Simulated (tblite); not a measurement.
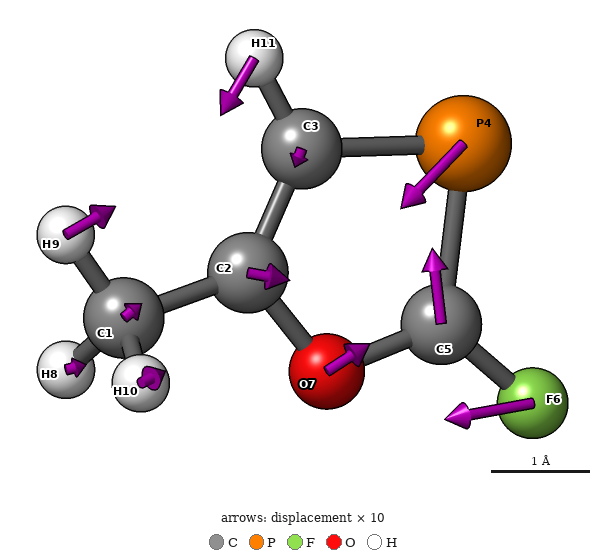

A relaxation of C4H4FOP. The starting structure is drawn; purple arrows show the displacements, magnified 10 times. The two geometries are superimposed by the best rigid fit.

A ball-and-stick model, seen at a tilt.

Computed with GFN2-xTB geometry optimisation, gas phase in tblite. 

Question: What did the optimiser do to the structure, and how much energy did it gain?

Answer: F6 moves most after the best rigid fit: 0.10 Å. By element the largest moves are F 0.10 Å, P 0.10 Å, C 0.08 Å, H 0.07 Å, O 0.06 Å. Among the contacts that change: P4–C5 1.860 → 1.709 Å, C3–P4 1.839 → 1.771 Å, C5–O7 1.367 → 1.333 Å, C2–C3 1.388 → 1.357 Å. Among the angles between lasting bonds that change: F6–C5–O7 122.2° → 113.7°, P4–C5–F6 121.2° → 128.5°, P4–C3–H11 120.0° → 124.0°. Over 23 geometry steps the energy falls by 12.7 kcal/mol.
